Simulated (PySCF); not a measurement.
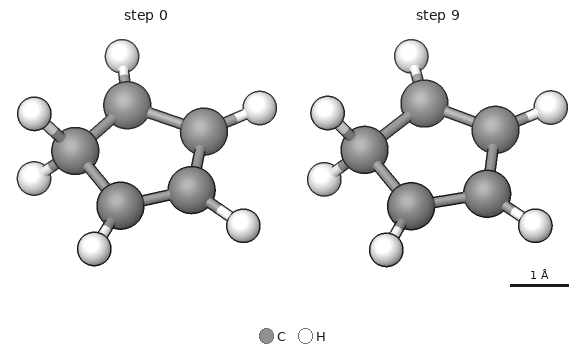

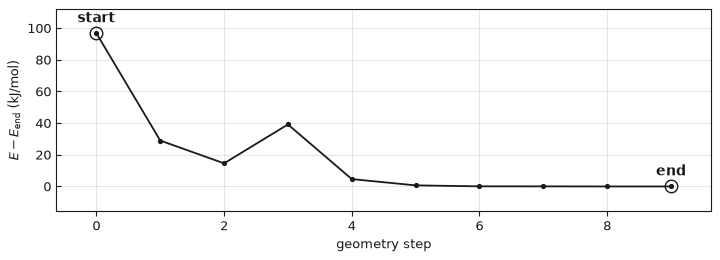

First and last geometry of a relaxation of C5H6, with the history of the run. Style: ball-and-stick. Shown from a free direction.

The start comes from MMFF94s. Its atoms were then displaced at random by about 0.03 Å.

Theory: PBE0-D3(BJ)/def2-SVP geometry optimisation, gas phase (PySCF 2.14.0, density-fitted response routines). 

Q: Read the history and describe the run.

A: It converged. A C atom moves most after the best rigid fit: 0.10 Å. By element the largest moves are C 0.10 Å, H 0.05 Å. Near-neighbour distances that change, for instance: C–C 1.391 → 1.496 Å, C–H 1.194 → 1.092 Å, C–C 1.436 → 1.350 Å, C–C 1.382 → 1.464 Å. Among the angles between lasting bonds that change: C–C–H 134.9° → 124.2°, C–C–H 117.6° → 126.8°, C–C–C 116.3° → 109.2°. Over 9 geometry steps the energy falls by 96.8 kJ/mol.

Time and hardware: the PBE0-D3(BJ)/def2-SVP geometry optimisation behind this (11 atoms in its input) took 28 s of wall time on one thread of Arm Neoverse V1, with a peak memory of 0.41 GiB. The host was shared with other jobs, which can slow a run.
